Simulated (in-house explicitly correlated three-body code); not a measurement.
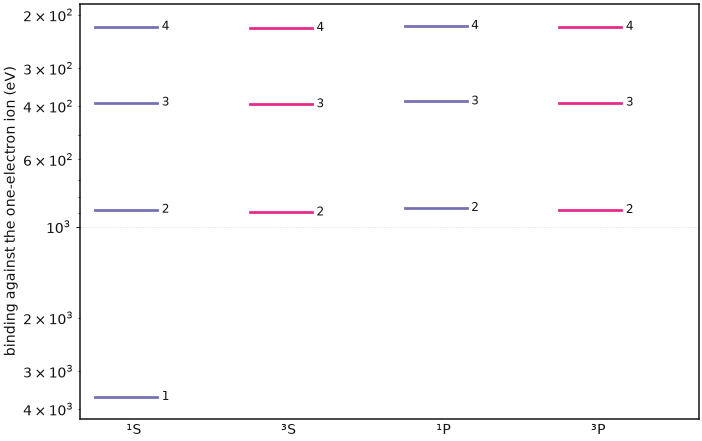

Two electrons around a point charge Z = 17 (Cl¹⁵⁺). Computed variationally in 260 exponentially correlated functions with an in-house code, non-relativistic, converged to about 10⁻⁸ of the energy. The plot shows the bound S and P states that converged, by term and principal number n, on a logarithmic scale of binding.

Q: How do singlets and triplets lie?

A: The ground state is bound by 3647 eV. The n = 2 states drawn run, from the deepest, 2 ³S (897.4 eV), 2 ³P (880.6 eV), 2 ¹S (878.9 eV), 2 ¹P (867.0 eV). Exchange puts 2 ³S below 2 ¹S by 18.5 eV and 2 ³P below 2 ¹P by 13.6 eV. Quantum defects n − (Z − 1)/√(2 E(binding)): 2 ³S 0.030, 2 ³P 0.011, 2 ¹S 0.009, 2 ¹P −0.004.

The run behind this needed 72 s on one thread of Arm Neoverse N1. The host was shared with other jobs, which can slow a run.
